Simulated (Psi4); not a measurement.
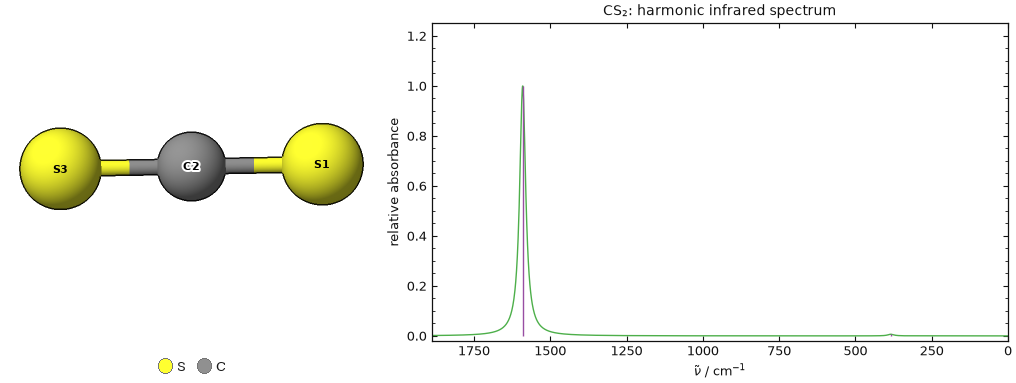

Infrared spectrum of CS₂, SMILES S=C=S. Unscaled harmonic wavenumbers and double-harmonic intensities, SVWN-RPA/6-31G(d,p) in Psi4 1.11, at a geometry relaxed at this level, isolated molecule. Modes within 2 cm⁻¹ of each other count as one line, with their intensities summed. Lorentzian lines of 24 cm⁻¹ full width. Close modes add up in the curve.

**List the modes.**

| cm⁻¹ | km/mol |
| --- | --- |
| 383.8 (×2) | 3.2 |
| 619.5 | 0.0 |
| 1590.2 | 492.1 |

Known limits of this run: double-zeta basis.

The Psi4 run behind this (3 atoms in its input) took 20 s on one thread of Intel Xeon Platinum 8175M (Skylake/Cascade Lake). Command: `psi4 -n 1 calc.inp calc.out`. The host was shared with other jobs, which can slow a run.
